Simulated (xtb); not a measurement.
AlClO: geometry relaxation (part 1 of 2)

- system: AlClO, SMILES [O]=[Al][Cl]
- method: GFN2-xTB, GBSA solvent thf (xtb 6.7.1)

The geometry was optimised with GFN2-xTB.

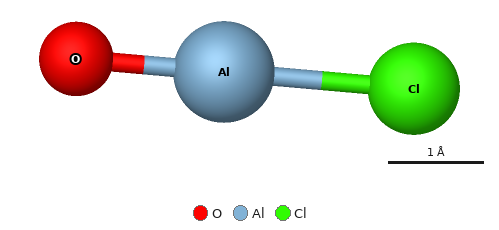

Fig. 1: The starting structure (ball-and-stick view, seen at an oblique angle). Sticks mark near contacts. Bond lengths as drawn: Al–Cl 2.01 Å and Al–O 1.57 Å.

**Input (struc.xyz)**
```
3
start
O      0.10747000     1.69426000     0.24596000
Al     0.00934000     0.14722000     0.02138000
Cl    -0.11682000    -1.84149000    -0.26733000
```

**File detailed.inp**
```
$gbsa
   gbsagrid=extreme
$end
```

Machine: 1 thread of Intel Xeon @ 2.70GHz, 189 GiB of memory available, shared host.

Command:
```bash
xtb struc.xyz --gfn 2 -I detailed.inp --gbsa thf -o --chrg 0 --parallel 1 > run.log
```

**The program's output**
```
* xtb version 6.7.1
   ID    Z sym.   atoms
    1    8 O      1
    2   13 Al     2
    3   17 Cl     3

           -------------------------------------------------
          |                Calculation Setup                |
           -------------------------------------------------

          program call               : xtb struc.xyz --gfn 2 -I detailed.inp --gbsa thf -o --chrg 0 --parallel 1
          coordinate file            : struc.xyz
          omp threads                :                     1

           -------------------------------------------------
          |                 G F N 2 - x T B                 |
           -------------------------------------------------

      * Hamiltonian:
        H0-scaling (s, p, d)           1.850000    2.230000    2.230000
        zeta-weighting                 0.500000
      * Dispersion:
        s8                             2.700000
        a1                             0.520000
        a2                             5.000000
        s9                             5.000000
      * Repulsion:
        kExp                           1.500000    1.000000
        rExp                           1.000000
      * Coulomb:
        alpha                          2.000000
        third order                    shell-resolved
        anisotropic                    true
        a3                             3.000000
        a5                             4.000000
        cn-shift                       1.200000
        cn-exp                         4.000000
        max-rad                        5.000000

      * Solvation model:               GBSA
        Solvent                        thf
        Parameter file                 internal GFN2-xTB/GBSA
        Dielectric constant                7.6000E+00
        Reference state                gsolv [1 M gas/solution]
        Free energy shift                  3.3994E-03 Eh       2.1331E+00 kcal/mol
        Temperature                        2.9815E+02 K
        Density                            8.8300E-01 kg/L
        Solvent mass                       7.2106E+01 g/mol
        Interaction kernel             Still
        Born radius scaling (c1)           1.5128E+00
        Born radii integrator          GBOBC
        Born offset                        6.0704E-04 a0       1.1471E-03 AA
        H-bond correction              true
        Ion screening                  false
        Surface tension                    1.0000E-05 Eh       1.5569E+01 dyn/cm
        Grid points                              5810 per atom

          ...................................................
          :                      SETUP                      :
          :.................................................:
          :  # basis functions                  24          :
          :  # atomic orbitals                  22          :
          :  # shells                            8          :
          :  # electrons                        16          :
          :  max. iterations                   250          :
          :  Hamiltonian                  GFN2-xTB          :
          :  restarted?                      false          :
          :  GBSA solvation                   true          :
          :  PC potential                    false          :
          :  electronic temp.          300.0000000     K    :
          :  accuracy                    1.0000000          :
          :  -> integral cutoff          0.2500000E+02      :
          :  -> integral neglect         0.1000000E-07      :
          :  -> SCF convergence          0.1000000E-05 Eh   :
          :  -> wf. convergence          0.1000000E-03 e    :
          :  Broyden damping             0.4000000          :
          :  net charge                          0          :
          :  unpaired electrons                  0          :
          ...................................................

 iter      E             dE          RMSdq      gap      omega  full diag
   1     -9.7546200 -0.975462E+01  0.418E+01    4.66       0.0  T
   2     -9.8123579 -0.577379E-01  0.271E+01    3.90       1.0  T
   3     -9.7826241  0.297338E-01  0.707E+00    4.28       1.0  T
   4     -9.8206596 -0.380355E-01  0.156E+00    3.59       1.0  T
   5     -9.8217926 -0.113297E-02  0.112E+00    3.78       1.0  T
   6     -9.8219584 -0.165738E-03  0.299E-01    3.80       1.0  T
   7     -9.8219688 -0.104319E-04  0.678E-02    3.81       1.0  T
   8     -9.8219702 -0.138229E-05  0.273E-02    3.81       2.1  T
   9     -9.8219700  0.151647E-06  0.187E-02    3.80       3.1  T
  10     -9.8219700  0.481428E-07  0.291E-02    3.81       2.0  T
  11     -9.8219705 -0.497624E-06  0.890E-03    3.80       6.5  T
  12     -9.8219706 -0.163602E-06  0.560E-04    3.81     103.2  T
  13     -9.8219706  0.730909E-09  0.786E-04    3.81      73.4  T

   *** convergence criteria satisfied after 13 iterations ***

         #    Occupation            Energy/Eh            Energy/eV
      -------------------------------------------------------------
         1        2.0000           -1.0783856             -29.3444
         2        2.0000           -0.6386256             -17.3779
         3        2.0000           -0.5288326             -14.3903
         4        2.0000           -0.4909596             -13.3597
         5        2.0000           -0.4909596             -13.3597
         6        2.0000           -0.4544897             -12.3673
         7        2.0000           -0.4458240             -12.1315
         8        2.0000           -0.4458240             -12.1315 (HOMO)
         9                         -0.3059257              -8.3247 (LUMO)
        10                         -0.1691397              -4.6025
        11                         -0.1691397              -4.6025
        12                         -0.1479258              -4.0253
        13                         -0.1479258              -4.0253
       ...                                ...                  ...
        22                          1.3672909              37.2059
      -------------------------------------------------------------
                  HL-Gap            0.1398983 Eh            3.8068 eV
             Fermi-level           -0.3758749 Eh          -10.2281 eV

 SCC (total)                   0 d,  0 h,  0 min,  0.005 sec
 SCC setup                      ...        0 min,  0.000 sec (  9.284%)
 Dispersion                     ...        0 min,  0.000 sec (  0.521%)
 classical contributions        ...        0 min,  0.000 sec (  0.206%)
 integral evaluation            ...        0 min,  0.001 sec ( 14.684%)
 iterations                     ...        0 min,  0.003 sec ( 53.113%)
 molecular gradient             ...        0 min,  0.001 sec ( 20.000%)
 printout                       ...        0 min,  0.000 sec (  1.940%)

         :::::::::::::::::::::::::::::::::::::::::::::::::::::
         ::                     SUMMARY                     ::
         :::::::::::::::::::::::::::::::::::::::::::::::::::::
         :: total energy              -9.777446055482 Eh    ::
         :: total w/o Gsasa/hb        -9.775874550342 Eh    ::
         :: gradient norm              0.011316730368 Eh/a0 ::
         :: HOMO-LUMO gap              3.806826670757 eV    ::
         ::.................................................::
         :: SCC energy                -9.821970658834 Eh    ::
         :: -> isotropic ES            0.070388270416 Eh    ::
         :: -> anisotropic ES          0.010900620628 Eh    ::
         :: -> anisotropic XC         -0.010083513633 Eh    ::
         :: -> dispersion             -0.001433622288 Eh    ::
         :: -> Gsolv                  -0.008642386376 Eh    ::
         ::    -> Gelec               -0.007070881235 Eh    ::
         ::    -> Gsasa               -0.004970870198 Eh    ::
         ::    -> Ghb                  0.000000000000 Eh    ::
         ::    -> Gshift               0.003399365057 Eh    ::
         :: repulsion energy           0.044524603352 Eh    ::
         :: add. restraining           0.000000000000 Eh    ::
         :: total charge               0.000000000000 e     ::
         :::::::::::::::::::::::::::::::::::::::::::::::::::::

      -----------------------------------------------------------
     |                   =====================                   |
     |                        A N C O P T                        |
     |                   =====================                   |
     |               Approximate Normal Coordinate               |
     |                Rational Function Optimizer                |
      -----------------------------------------------------------
      -----------------------------------------------------------
     |                   =====================                   |
     |                        A N C O P T                        |
     |                   =====================                   |
     |               Approximate Normal Coordinate               |
     |                Rational Function Optimizer                |
      -----------------------------------------------------------

          ...................................................
          :                      SETUP                      :
          :.................................................:
          :   optimization level            normal          :
          :   max. optcycles                   200          :
          :   ANC micro-cycles                  20          :
          :   degrees of freedom                 4          :
          :.................................................:
          :   RF solver                   davidson          :
          :   write xtbopt.log                true          :
          :   linear (good luck)              true          :
          :   energy convergence         0.5000000E-05 Eh   :
          :   grad. convergence          0.1000000E-02 Eh/α :
          :   maxmium RF displ.          1.0000000          :
          :   Hlow (freq-cutoff)         0.1000000E-01      :
          :   Hmax (freq-cutoff)         5.0000000          :
          :   S6 in model hess.         20.0000000          :
          ...................................................

generating ANC from exact Hessian ...
Using Lindh-Hessian (1995)
 Shifting diagonal of input Hessian by    9.9220609123264816E-003
 Lowest  eigenvalues of input Hessian
    0.000000    0.000000    0.000000    0.000000    0.000000    0.010000
    0.078395    0.261278    1.865053
 Highest eigenvalues
    0.000000    0.000000    0.010000    0.078395    0.261278    1.865053

........................................................................
.............................. CYCLE    1 ..............................
........................................................................

 iter      E             dE          RMSdq      gap      omega  full diag
   1     -9.8219706 -0.982197E+01  0.207E-04    3.81       0.0  T
   2     -9.8219706 -0.285532E-10  0.152E-04    3.81     379.6  T
   3     -9.8219706 -0.342251E-10  0.543E-05    3.81    1063.1  T
     SCC iter.                  ...        0 min,  0.001 sec
     gradient                   ...        0 min,  0.001 sec
 * total energy  :    -9.7774461 Eh     change       -0.8061374E-09 Eh
   gradient norm :     0.0113118 Eh/α   predicted     0.0000000E+00 (-100.00%)
   displ. norm   :     0.0149214 α      lambda       -0.1112147E-03
   maximum displ.:     0.0137691 α      in ANC's #3, #4, #1, ...

........................................................................
.............................. CYCLE    2 ..............................
........................................................................

 iter      E             dE          RMSdq      gap      omega  full diag
   1     -9.8223167 -0.982232E+01  0.778E-02    3.82       0.0  T
   2     -9.8223217 -0.502071E-05  0.809E-02    3.81       1.0  T
   3     -9.8223241 -0.241464E-05  0.482E-02    3.82       1.2  T
   4     -9.8223241  0.147869E-07  0.443E-02    3.81       1.3  T
   5     -9.8223243 -0.204644E-06  0.165E-02    3.81       3.5  T
   6     -9.8223245 -0.176709E-06  0.545E-03    3.81      10.6  T
   7     -9.8223245 -0.331355E-07  0.641E-04    3.81      90.0  T
   8     -9.8223245 -0.269582E-09  0.314E-04    3.81     183.9  T
     SCC iter.                  ...        0 min,  0.001 sec
     gradient                   ...        0 min,  0.001 sec
 * total energy  :    -9.7775057 Eh     change       -0.5964158E-04 Eh
   gradient norm :     0.0032887 Eh/α   predicted    -0.5561998E-04 (  -6.74%)
   displ. norm   :     0.0032007 α      lambda       -0.9059988E-05
   maximum displ.:     0.0022700 α      in ANC's #4, #3, #1, ...

........................................................................
.............................. CYCLE    3 ..............................
........................................................................

 iter      E             dE          RMSdq      gap      omega  full diag
   1     -9.8218780 -0.982188E+01  0.283E-02    3.80       0.0  T
   2     -9.8218781 -0.701090E-07  0.206E-02    3.80       2.8  T
   3     -9.8218781  0.681678E-08  0.139E-02    3.80       4.2  T
   4     -9.8218781 -0.134733E-07  0.304E-03    3.80      19.0  T
   5     -9.8218781 -0.444502E-08  0.152E-03    3.80      37.9  T
   6     -9.8218781 -0.305983E-08  0.150E-04    3.80     385.2  T
   7     -9.8218781 -0.666489E-11  0.751E-05    3.80     769.1  T
     SCC iter.                  ...        0 min,  0.001 sec
     gradient                   ...        0 min,  0.001 sec
 * total energy  :    -9.7775118 Eh     change       -0.6088231E-05 Eh
   gradient norm :     0.0010644 Eh/α   predicted    -0.4529939E-05 ( -25.60%)
   displ. norm   :     0.0033110 α      lambda       -0.1777690E-05
   maximum displ.:     0.0026247 α      in ANC's #3, #4, #1, ...
```

Timing: the xtb run behind this (3 atoms in its input) took 0.08 s (wall time) on one thread of Intel Xeon at 2.7 GHz. The machine was shared with other jobs.
